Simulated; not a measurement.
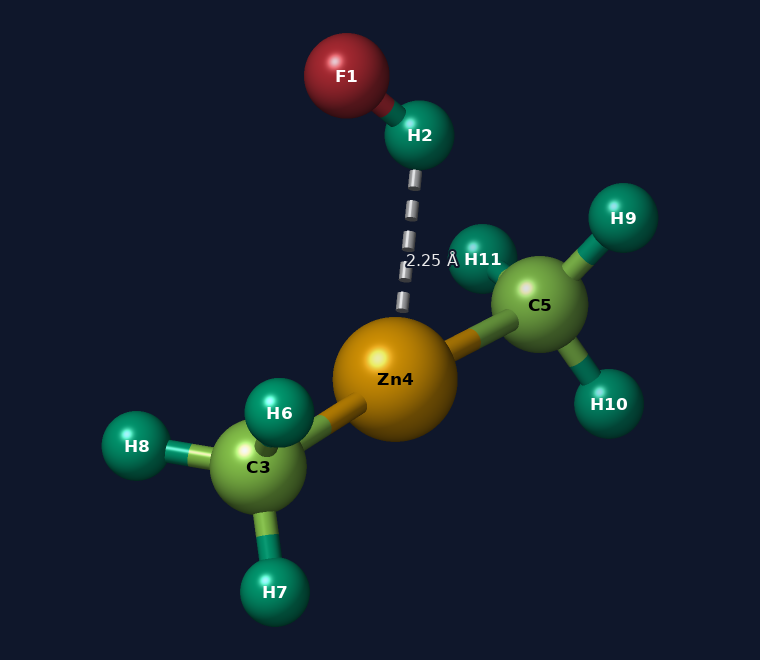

Two molecules or ions; the broken line marks their closest contact (measured against van der Waals radii). Geometry: a pair of rigid molecules at a changed separation. Program: an electronic-structure code.

**Which two species are they?**

HF and C2H6Zn (`F.[CH3][Zn][CH3]`).

Give the counterpoise-corrected interaction energy (kJ/mol, monomers kept as in the pair) with ωB97M-V/def2-TZVPPD; PBE-D4/def2-TZVPPD.

```
              level  interaction energy (kJ/mol)
ωB97M-V/def2-TZVPPD                        −10.9
 PBE-D4/def2-TZVPPD                        −12.0
```

Timing: 6 timed runs behind this took 1.7 to 6 s of wall time each (median 2.5 s), on one NVIDIA H100 GPU, with 2 threads (processor not recorded). Some shared GPUs; development build.
